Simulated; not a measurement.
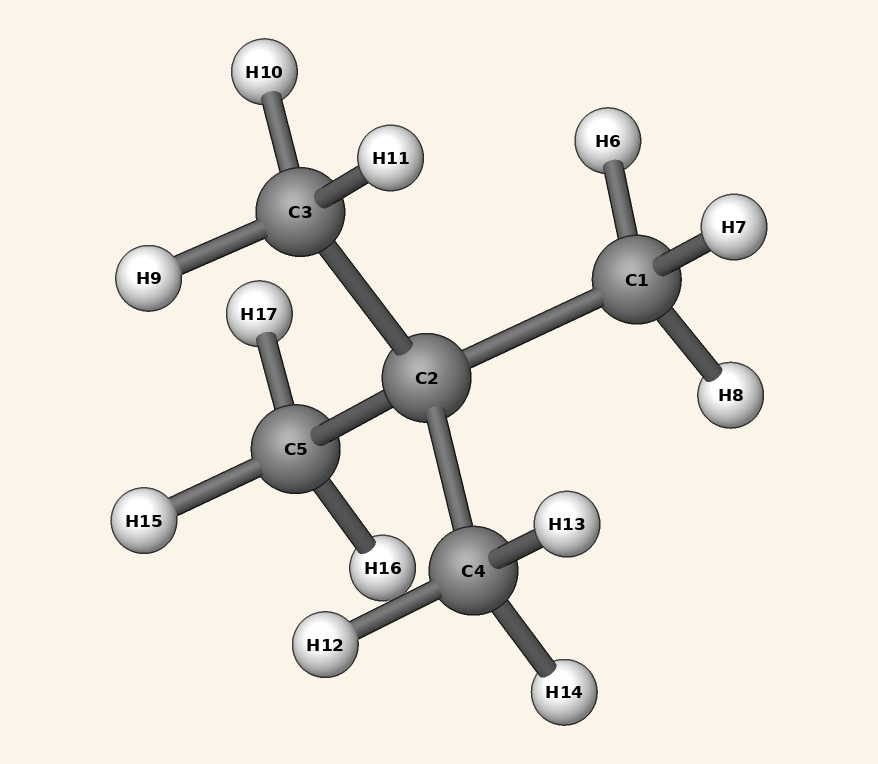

The questions are on Mulliken charges. The computed structure is the end point of a PBE0-D4/def2-TZVP optimisation. No frequency run is at hand to confirm it as a minimum. Properties computed with RKS PBE0-D4/def2-TZVP.

List the Mulliken charges.

```
atom  value (e)
  C1      −0.36
  C2       0.04
  C3      −0.36
  C4      −0.36
  C5      −0.36
  H6       0.12
  H7       0.12
  H8       0.12
  H9       0.12
 H10       0.12
 H11       0.12
 H12       0.12
 H13       0.12
 H14       0.12
 H15       0.12
 H16       0.12
 H17       0.12
```

Mulliken values depend strongly on the basis set and can even reverse the polarity of a bond.

Timing: the PBE0-D4/def2-TZVP relaxation behind this (17 atoms in its input) took 8.5 s of wall time on one NVIDIA H100 GPU, with 2 threads (processor not recorded). The GPU was shared, so the time is rough. The program was a development build.
